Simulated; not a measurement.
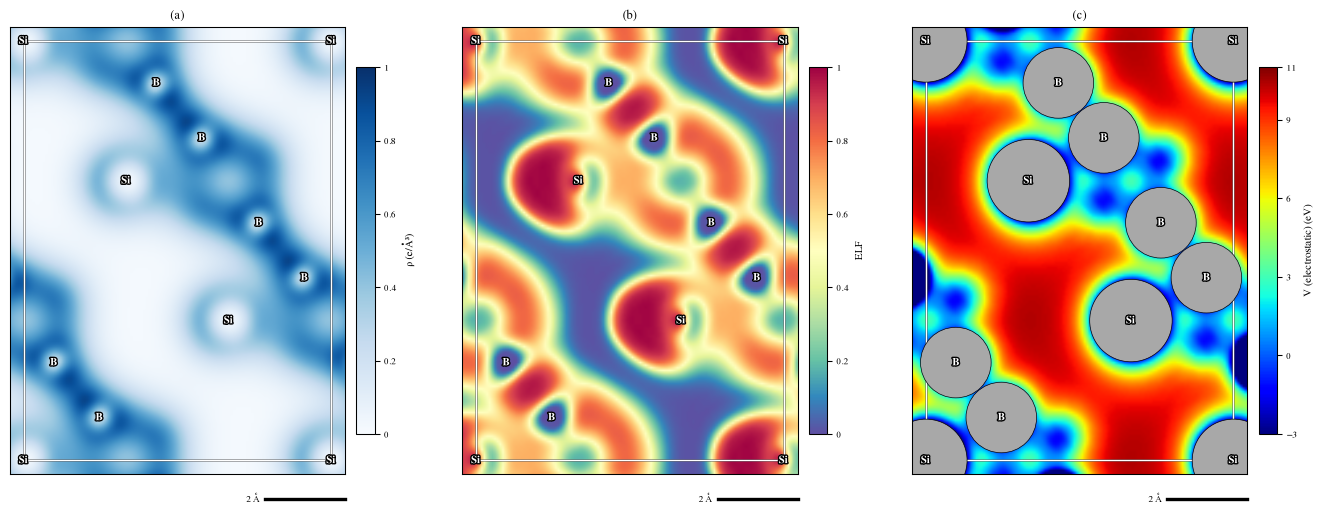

Figure 1: SiB6. (a) valence charge density (pseudo); (b) electron localisation function; (c) electrostatic potential (local pseudopotential plus Hartree) felt by an electron on the (110) plane of the conventional cell. Grey discs cover the atomic cores in the potential map.

Space group R3m; a generated structure, not necessarily the stable one; changed on purpose from its base cell (volume × 1.10, shape and atoms relaxed); computed pressure about −10 GPa in this cell.

Level of theory: DFT PBE, scalar-relativistic, plane waves, PAW.

In a PAW calculation such maps are meaningful between the atoms, not at the nuclei.

Describe what can be read from this map.

- The plane passes through Si and B nuclei.
- Atoms just off the plane (B, 0.9 Å away) can leave unmarked features too.
- B–B (1.78 Å): the density is about 0.85 e/Å³ at the midpoint; the ELF peaks at about 0.95 between the atoms.
- Si–B (2.17 Å): ρ is about 0.48 e/Å³ halfway; the ELF peaks at about 0.65 between the atoms.
- Between the atoms the lowest density in this plane is 0.01 e/Å³.
- The ELF also peaks beside Si, away from the bonds: lone-pair regions.
- Outside the cores the potential energy rises away from the atoms and is highest about 2.1 Å from the nearest atoms; its zero is arbitrary.

The PBE fixed-volume relaxation behind this (7 atoms in its input) needed 28 s of wall time on one thread of Intel Xeon at 2.7 GHz, with a peak memory of 0.35 GiB. The command was `dft run input.yaml --threads 1 --pin off --max-ram 2560MiB --backend cpu --events-out ev --progress --plain --runs-dir out`. The host was shared, so the time is rough. The program was a development build.
